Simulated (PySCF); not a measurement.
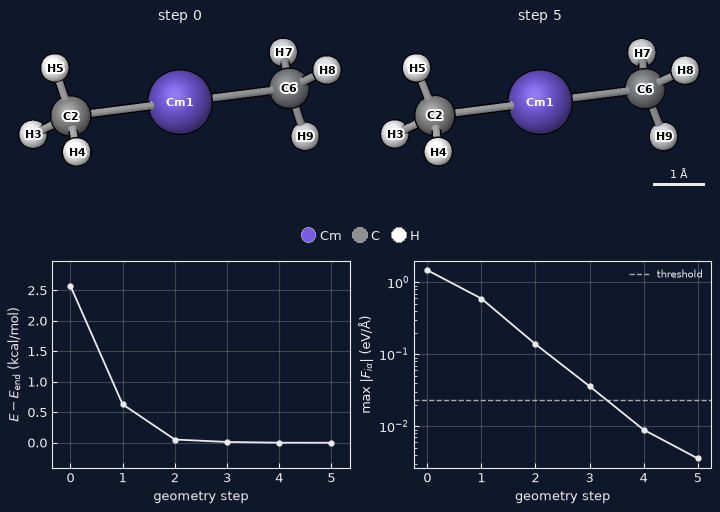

First and last geometry of a relaxation of C2H6Cm (charge +1, multiplicity 8), with the history of the run. Style: ball-and-stick. Shown at a tilt.

Theory: UKS PBE0, Cm Stuttgart RSC 1997 with ECP60, C def2-SVP, H def2-SVP; non-relativistic Hamiltonian with scalar-relativistic core potentials; density fitting in PySCF 2.14.0.

Input file:
```
mol = gto.M(atom='''
Cm    -0.00000     0.00000     0.00000
C      0.00000     0.00003     2.50040
H     -0.88999    -0.51381     2.86371
H      0.88999    -0.51381     2.86371
H      0.00000     1.02771     2.86369
C     -0.00000    -0.00003    -2.50040
H     -0.88999     0.51381    -2.86371
H      0.88999     0.51381    -2.86371
H     -0.00000    -1.02771    -2.86369''',
    basis={'Cm': 'Stuttgart RSC 1997', 'C': 'def2-SVP', 'H': 'def2-SVP'},
    ecp={'Cm': 'Stuttgart RSC 1997'},
    charge=1, spin=7)
mf = dft.UKS(mol, xc='PBE0')
mf.grids.atom_grid = (50, 194)  # f atoms: at least (60, 302), unpruned
mf = mf.density_fit()  # Cm AutoAux, C def2-universal-JKFIT, H def2-universal-JKFIT
mf.conv_tol = 1e-08; mf.max_cycle = 55
mf.kernel(dm0)
# quasi-Newton relaxation in Cartesian coordinates to a largest gradient under 0.00045 Eh/bohr, steps kept in the point group
```

Run as
```bash
OMP_NUM_THREADS=4 python run.py
```

Question: What do the curves and the structures tell?

Answer: It converged. Over 5 geometry steps the energy falls by 2.57 kcal/mol. The largest force component goes from 1.5 to 0.0036 eV/Å. The largest moves after the best rigid fit, 0.094 Å, are those of C2 and C6. By element the largest moves are C 0.094 Å, H 0.038 Å. Cm stays in place. Near-neighbour distances that change, for instance: Cm1–C2 2.500 → 2.406 Å, C2–H3 1.090 → 1.107 Å. Bond angles that change, for instance: H3–C2–H4 109.5° → 106.5°, Cm1–C2–H3 109.5° → 112.3°. The run took 48 s on 4 threads of Arm Neoverse V1 (shared host), peak memory 1.2 GiB.
